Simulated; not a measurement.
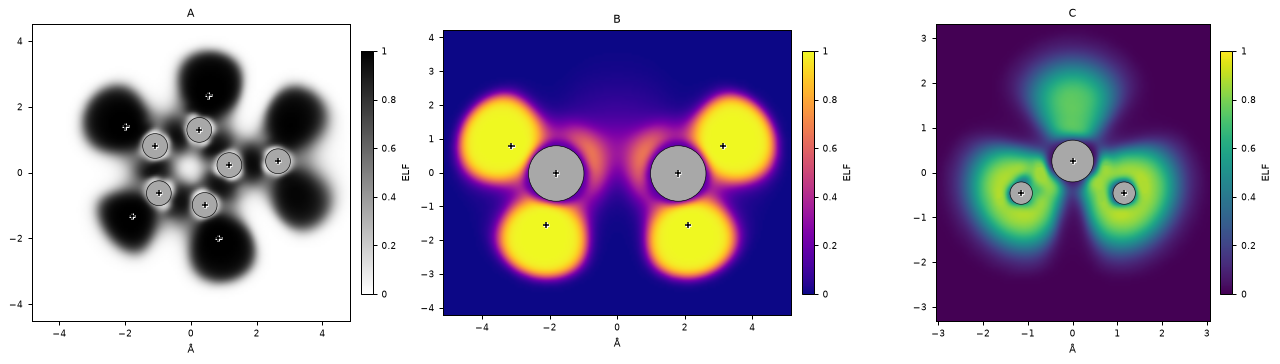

The ELF of 3 systems, each on a plane through atoms (crosses mark nuclei in the plane; grey discs cover the cores).

The calculation used an electronic-structure code, RKS PBE0-D4/def2-TZVP.

System 1: BF3···H2O, the plane of atoms F6, B1 and F7. Geometry: r2SCAN-D4/def2-SVP.

```xyz
7

B     0.1132   -0.0759   -0.7372
O     0.2104    0.0224    1.0407
H    -0.4573   -0.5993    1.3728
H    -0.1072    0.9095    1.2743
F     1.3769   -0.3358   -1.0952
F    -0.3561    1.1673   -1.0032
F    -0.7798   -1.0882   -0.8523
```

System 2: C12H14F2W, the plane of atoms C5, C6 and C7. Geometry: PBE0-D4/def2-SVP; core potentials replace the inner electrons of W.

```xyz
29

W    -0.0845   -0.4168   -0.0566
C     0.3553   -0.0491    2.3155
C     1.6499    0.4679    2.8313
C    -0.7285    0.7411    1.8260
C    -1.7560   -0.1691    1.3897
C    -1.2657   -1.5183    1.5048
C     0.0374   -1.4012    2.0825
H     2.1457   -0.2757    3.4696
H     1.5010    1.3920    3.4072
H     2.3067    0.6880    1.9733
H    -0.8119    1.8227    1.9145
H    -2.7752    0.1115    1.1473
H    -1.8184   -2.4417    1.3480
H     0.7311   -2.2278    2.2276
C     0.1975    0.6056   -2.2554
C     1.4575    1.2631   -2.6903
C    -0.1110   -0.7624   -2.3877
C    -1.3737   -1.0532   -1.7817
C    -1.8475    0.2037   -1.2628
C    -0.8466    1.2131   -1.4952
H     1.2809    2.3172   -2.9483
H     1.8915    0.7493   -3.5593
H     2.1804    1.2201   -1.8580
H     0.5676   -1.5067   -2.8014
H    -1.9202   -1.9907   -1.8534
H    -2.8467    0.3918   -0.8851
H    -0.9294    2.2751   -1.2713
F     1.7433    0.3459   -0.0114
F     1.0695   -1.9954   -0.3194
```

System 3: Ge4H6, the plane of atoms H5, Ge1 and H9. Geometry: PBE-D4/def2-SVP.

```xyz
10

Ge   -0.9925   -1.0553   -1.1615
Ge    0.3926    0.7093    1.6706
Ge   -0.7841    1.2796   -0.4138
Ge    1.0813   -1.1083    0.1617
H    -2.1695   -1.8140   -0.4949
H     1.4641    1.6816    2.2312
H     0.3852    1.8278   -1.3273
H     2.1147   -0.3859   -0.7937
H    -0.9367   -1.3774   -2.6785
H    -0.5551    0.2426    2.8062
```

Match each panel to its system.

Panel A is system 2, C12H14F2W: the plane holds C and H. C–C (1.41 Å): the ELF peaks at about 0.95 between the atoms; localised, covalent bonding. Panel B is system 3, Ge4H6: the plane holds Ge and H. Ge–H (1.55 Å): the ELF climbs to about 1 towards the hydrogen. Panel C is system 1, BF3···H2O: the plane holds B and F. B–F (1.36 Å): the ELF peaks at about 0.85 between the atoms, as expected for a shared but strongly polarised pair.

Run times: 3 timed runs behind this (PBE0-D4/def2-TZVP single point; inputs of 7 to 29 atoms) needed 1 to 26 s of wall time each, on 4 to 6 threads of various Arm Neoverse and Intel Xeon processors. Launch command of the longest: `dft run in.yaml --threads 6 --pin off --events-out ev --progress --plain --max-ram 7833MiB`. The hosts were shared with other jobs. The program was a development build.
